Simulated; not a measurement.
## C$_{6}$H$_{16}$Sn$_{2}$ (charge +1): geometry relaxation (part 2 of 2)

Continued. System: C$_{6}$H$_{16}$Sn$_{2}$ (cyclo-(Me2SnCH2)2), charge +1, multiplicity 2. Method: UKS PBE-D4/def2-SVP. The geometry: PBE-D4/def2-SVP start.

Trajectory as extended XYZ, continued:
```
24
Properties=species:S:1:pos:R:3:forces:R:3 step=3 energy=-18123.96705
Sn    1.2310    0.3514   -0.8361    0.1560   0.0449  -0.1027
C     1.6352    2.3774   -1.5037   -0.0441   0.2221  -0.0227
C     2.6905   -1.1396   -1.4370    0.0962  -0.2068   0.0019
C     0.8482    0.2811    1.3659    0.0184   0.0060   0.0283
Sn   -1.2302   -0.3521    0.8368   -0.1539  -0.0439   0.1064
C    -2.6905    1.1406    1.4314   -0.0844   0.2107   0.0150
C    -1.6362   -2.3764    1.5087    0.0388  -0.2243   0.0144
C    -0.8469   -0.2838   -1.3653   -0.0198  -0.0065  -0.0305
H     2.6241    2.6625   -1.0857   -0.1248  -0.0304  -0.0023
H     0.8565    3.1012   -1.1793    0.1227  -0.1804  -0.0380
H     1.6927    2.3446   -2.6127   -0.0526  -0.0043   0.1209
H     2.6901   -1.1651   -2.5471   -0.0424  -0.0132   0.1103
H     2.4682   -2.1491   -1.0283   -0.0005   0.2156  -0.0520
H     3.6777   -0.7840   -1.0707   -0.1320  -0.0535   0.0009
H     1.4387   -0.4777    1.9163   -0.0266  -0.0257  -0.0500
H     0.9192    1.2593    1.8809   -0.0360   0.0049  -0.0504
H    -2.4309    2.1619    1.0779   -0.0042  -0.2168   0.0454
H    -3.6668    0.8228    1.0077    0.1193   0.0422   0.0023
H    -2.7385    1.1175    2.5412    0.0484   0.0218  -0.1229
H    -1.6657   -2.3477    2.6187    0.0484   0.0061  -0.1159
H    -2.6384   -2.6496    1.1143    0.1317   0.0291   0.0010
H    -0.8732   -3.1065    1.1621   -0.1209   0.1814   0.0405
H    -0.9162   -1.2625   -1.8797    0.0356  -0.0049   0.0505
H    -1.4384    0.4737   -1.9163    0.0267   0.0259   0.0497
24
Properties=species:S:1:pos:R:3:forces:R:3 step=4 energy=-18124.00297
Sn    1.2399    0.3541   -0.8423   -0.0603  -0.0174   0.0438
C     1.5864    2.4016   -1.4792    0.0819   0.0259  -0.0573
C     2.6634   -1.1854   -1.4099    0.0857   0.0222  -0.0531
C     0.8448    0.2799    1.3602   -0.0095  -0.0028  -0.0157
Sn   -1.2391   -0.3546    0.8431    0.0625   0.0179  -0.0402
C    -2.6628    1.1865    1.4053   -0.0830  -0.0213   0.0575
C    -1.5881   -2.4008    1.4831   -0.0830  -0.0263   0.0551
C    -0.8436   -0.2825   -1.3596    0.0084   0.0027   0.0140
H     2.5676    2.7028   -1.0586   -0.0797   0.0042  -0.0128
H     0.7913    3.0902   -1.1372   -0.0028  -0.0831   0.0184
H     1.6351    2.3850   -2.5872   -0.0281   0.0227   0.0744
H     2.6634   -1.2291   -2.5179   -0.0090  -0.0250   0.0694
H     2.4085   -2.1738   -0.9836   -0.0478   0.0689   0.0162
H     3.6539   -0.8479   -1.0412   -0.0696  -0.0556  -0.0096
H     1.4340   -0.4794    1.9080    0.0084  -0.0407  -0.0046
H     0.9142    1.2578    1.8728   -0.0155   0.0382  -0.0060
H    -2.3697    2.1870    1.0357    0.0483  -0.0685  -0.0152
H    -3.6413    0.8866    0.9781    0.0633   0.0467   0.0119
H    -2.7126    1.1818    2.5135    0.0121   0.0326  -0.0767
H    -1.6081   -2.3882    2.5919    0.0251  -0.0211  -0.0719
H    -2.5829   -2.6904    1.0867    0.0835  -0.0058   0.0118
H    -0.8091   -3.0960    1.1181    0.0026   0.0831  -0.0190
H    -0.9116   -1.2609   -1.8715    0.0151  -0.0386   0.0059
H    -1.4336    0.4756   -1.9082   -0.0086   0.0411   0.0040
24
Properties=species:S:1:pos:R:3:forces:R:3 step=5 energy=-18124.02266
Sn    1.2118    0.3462   -0.8224    0.5432   0.1549  -0.3660
C     1.4779    2.4300   -1.4193   -0.0285  -0.1200   0.0401
C     2.5882   -1.2666   -1.3462   -0.0863   0.0872   0.0426
C     0.8440    0.2800    1.3583    0.1506   0.0504   0.2431
Sn   -1.2098   -0.3460    0.8253   -0.5423  -0.1555   0.3665
C    -2.5874    1.2676    1.3427    0.0901  -0.0858  -0.0361
C    -1.4801   -2.4296    1.4214    0.0264   0.1192  -0.0440
C    -0.8423   -0.2819   -1.3568   -0.1499  -0.0504  -0.2418
H     2.4374    2.7828   -0.9950   -0.0274  -0.0046  -0.0015
H     0.6351    3.0314   -1.0291    0.0265  -0.0232  -0.0110
H     1.5011    2.4643   -2.5255   -0.0108   0.0011   0.0259
H     2.5993   -1.3573   -2.4491   -0.0063  -0.0063   0.0224
H     2.2404   -2.2083   -0.8809    0.0072   0.0330  -0.0153
H     3.5904   -0.9915   -0.9643   -0.0303  -0.0115  -0.0011
H     1.4335   -0.4810    1.9054   -0.0117  -0.0066  -0.0209
H     0.9123    1.2594    1.8702   -0.0134  -0.0019  -0.0208
H    -2.2068    2.2195    0.9263   -0.0095  -0.0337   0.0120
H    -3.5755    1.0205    0.9094    0.0242   0.0113   0.0015
H    -2.6448    1.3214    2.4468    0.0094   0.0057  -0.0271
H    -1.4798   -2.4671    2.5277    0.0102  -0.0018  -0.0251
H    -2.4515   -2.7733    1.0168    0.0287   0.0056   0.0015
H    -0.6512   -3.0368    1.0109   -0.0253   0.0239   0.0129
H    -0.9097   -1.2618   -1.8678    0.0131   0.0026   0.0212
H    -1.4323    0.4783   -1.9046    0.0121   0.0062   0.0209
24
Properties=species:S:1:pos:R:3:forces:R:3 step=6 energy=-18124.04447
Sn    1.2320    0.3520   -0.8350   -0.0303  -0.0084   0.0238
C     1.4477    2.4323   -1.4024    0.0337  -0.0042  -0.0195
C     2.5648   -1.2843   -1.3277    0.0255   0.0212  -0.0202
C     0.8477    0.2813    1.3650   -0.0027  -0.0006  -0.0073
Sn   -1.2294   -0.3518    0.8389    0.0333   0.0101  -0.0185
C    -2.5636    1.2854    1.3248   -0.0262  -0.0214   0.0194
C    -1.4508   -2.4324    1.4031   -0.0329   0.0045   0.0202
C    -0.8456   -0.2828   -1.3626    0.0006   0.0000   0.0042
H     2.3990    2.8054   -0.9785   -0.0100   0.0121  -0.0005
H     0.5929    3.0063   -0.9994    0.0037  -0.0131   0.0004
H     1.4637    2.4858   -2.5073   -0.0069   0.0136   0.0044
H     2.5828   -1.3932   -2.4283    0.0024  -0.0128   0.0047
H     2.1902   -2.2098   -0.8527   -0.0041   0.0130  -0.0002
H     3.5708   -1.0316   -0.9427   -0.0018  -0.0177   0.0012
H     1.4358   -0.4826    1.9082    0.0067  -0.0004   0.0102
H     0.9129    1.2622    1.8730    0.0051   0.0041   0.0100
H    -2.1582    2.2203    0.8955    0.0042  -0.0130   0.0002
H    -3.5559    1.0585    0.8917    0.0008   0.0156  -0.0001
H    -2.6251    1.3604    2.4269   -0.0012   0.0148  -0.0059
H    -1.4430   -2.4901    2.5079    0.0060  -0.0128  -0.0054
H    -2.4145   -2.7953    0.9988    0.0096  -0.0136  -0.0005
H    -0.6103   -3.0122    0.9791   -0.0036   0.0129  -0.0005
H    -0.9101   -1.2642   -1.8697   -0.0054  -0.0039  -0.0101
H    -1.4339    0.4803   -1.9066   -0.0063   0.0000  -0.0101
24
Properties=species:S:1:pos:R:3:forces:R:3 step=7 energy=-18124.04508
Sn    1.2321    0.3521   -0.8345    0.0161   0.0046  -0.0049
C     1.4566    2.4309   -1.4079   -0.0097   0.0020   0.0036
C     2.5711   -1.2785   -1.3333   -0.0060  -0.0066   0.0050
C     0.8486    0.2817    1.3658   -0.0027  -0.0007  -0.0036
Sn   -1.2288   -0.3515    0.8397   -0.0118  -0.0035   0.0116
C    -2.5704    1.2795    1.3300    0.0061   0.0066  -0.0050
C    -1.4594   -2.4309    1.4084    0.0082  -0.0024  -0.0058
C    -0.8461   -0.2829   -1.3625    0.0005  -0.0001  -0.0002
H     2.4067    2.8059   -0.9838    0.0029  -0.0001  -0.0023
H     0.6023    3.0046   -1.0037   -0.0013   0.0006   0.0010
H     1.4687    2.4863   -2.5125    0.0033   0.0001  -0.0013
H     2.5907   -1.3875   -2.4337    0.0033   0.0014  -0.0012
H     2.1940   -2.2044   -0.8612   -0.0019  -0.0016  -0.0005
H     3.5763   -1.0310   -0.9436    0.0019   0.0018  -0.0020
H     1.4368   -0.4818    1.9100    0.0019  -0.0013   0.0015
H     0.9142    1.2623    1.8747    0.0006   0.0022   0.0017
H    -2.1654    2.2137    0.8993    0.0007   0.0012  -0.0012
H    -3.5627    1.0544    0.8963   -0.0023  -0.0014   0.0025
H    -2.6303    1.3586    2.4316   -0.0027  -0.0018   0.0014
H    -1.4515   -2.4905    2.5128   -0.0034  -0.0003   0.0015
H    -2.4202   -2.7968    1.0006   -0.0025   0.0003   0.0022
H    -0.6175   -3.0098    0.9860    0.0019  -0.0004  -0.0003
H    -0.9110   -1.2639   -1.8708   -0.0011  -0.0023  -0.0017
H    -1.4346    0.4798   -1.9073   -0.0020   0.0014  -0.0021
```

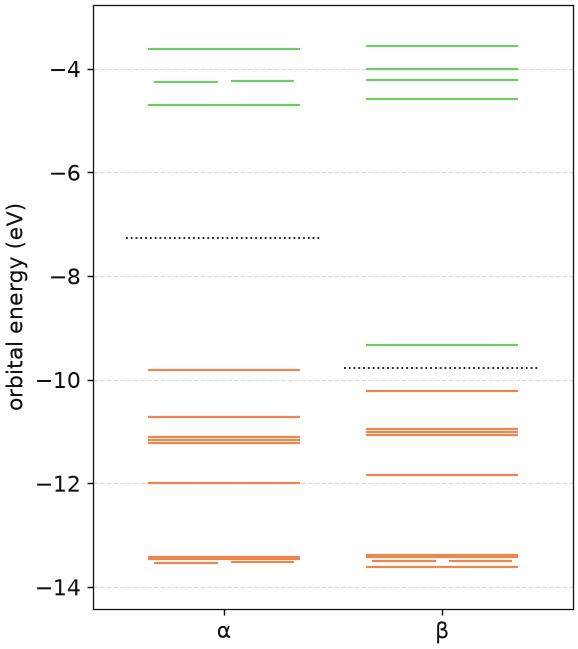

**Figure 1.** Orbital energies near the frontier for α and β spins; the dotted line parts filled from empty levels, and levels within 0.02 eV of each other stand side by side. α: highest filled −9.81 eV, lowest empty −4.70 eV, 5.11 eV apart; β: highest filled −10.21 eV, lowest empty −9.32 eV, 0.89 eV apart.

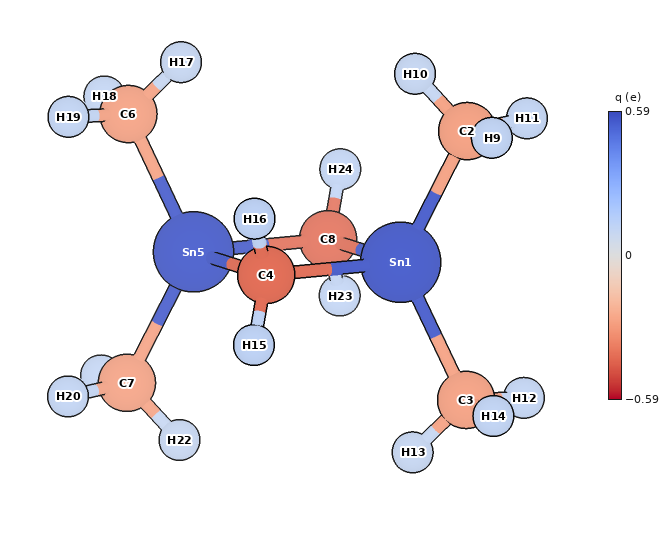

**Figure 2.** Mulliken charges, as the colour of each atom (ball-and-stick view, seen at a tilt; atoms are numbered from 1 in the order of the input; Mulliken charges depend strongly on the basis). By element: Sn +0.56, C −0.41 to −0.27 and H +0.10 to +0.12 e.

The run was set up as follows.

The input:
```yaml
crystal:
  periodic: [false, false, false]
  atoms:
    - {symbol: Sn, position_ang: [1.267490, 0.361651, -0.860871]}
    - {symbol: C, position_ang: [1.736931, 2.369930, -1.564651]}
    - {symbol: C, position_ang: [2.771837, -1.079673, -1.500032]}
    - {symbol: C, position_ang: [0.803367, 0.266101, 1.293754]}
    - {symbol: Sn, position_ang: [-1.266584, -0.362508, 0.861467]}
    - {symbol: C, position_ang: [-2.771979, 1.080612, 1.493947]}
    - {symbol: C, position_ang: [-1.737809, -2.368615, 1.570283]}
    - {symbol: C, position_ang: [-0.801830, -0.268827, -1.292984]}
    - {symbol: H, position_ang: [2.711540, 2.700339, -1.154507]}
    - {symbol: H, position_ang: [0.950556, 3.075315, -1.231926]}
    - {symbol: H, position_ang: [1.788141, 2.386101, -2.671120]}
    - {symbol: H, position_ang: [2.787312, -1.150369, -2.605463]}
    - {symbol: H, position_ang: [2.535238, -2.077022, -1.080554]}
    - {symbol: H, position_ang: [3.774552, -0.770221, -1.145217]}
    - {symbol: H, position_ang: [1.396886, -0.486208, 1.851579]}
    - {symbol: H, position_ang: [0.880521, 1.240902, 1.816445]}
    - {symbol: H, position_ang: [-2.495493, 2.090736, 1.133559]}
    - {symbol: H, position_ang: [-3.761004, 0.809059, 1.075240]}
    - {symbol: H, position_ang: [-2.842597, 1.101237, 2.599267]}
    - {symbol: H, position_ang: [-1.758717, -2.387586, 2.677721]}
    - {symbol: H, position_ang: [-2.726592, -2.687956, 1.186237]}
    - {symbol: H, position_ang: [-0.967982, -3.080818, 1.214205]}
    - {symbol: H, position_ang: [-0.877699, -1.244326, -1.814565]}
    - {symbol: H, position_ang: [-1.396075, 0.482146, -1.851826]}
basis:
  gaussian: {orbitals: def2-SVP}
total_charge: 1
magnetization: {spin_polarized: true, initial_magnetization: 1}
hamiltonian: {xc: pbe, dispersion: d4}
scf: {lower_state_search: "off"}
output: {orbitals: {seedname: orbitals}}
relax: {f_tol: 0.03, max_steps: 70}
```

Launch command:
```bash
dft run in.yaml --threads 2 --pin off --events-out ev --progress --plain --max-ram 32768MiB --backend cuda --devices 0, --max-vram 18GiB
```

Key numbers:

```tsv
quantity	value
outcome	converged
total energy	−18124.0451 eV
mean-field energy	−18123.4368 eV
dispersion energy	−0.6084 eV
⟨S²⟩	0.753
HOMO (either spin)	−9.81 eV
LUMO (either spin)	−9.32 eV
largest force (length of the vector) at the end	0.017 eV/Å
hardware	2 CPU threads and a GPU, shared host
wall time	14 s (CPU time 18 s)
peak memory	0.89 GiB
```

Hardware: one NVIDIA H100 GPU, with 2 threads of AMD EPYC 7R13. The machine and GPU were shared with other jobs. The program was a development build.
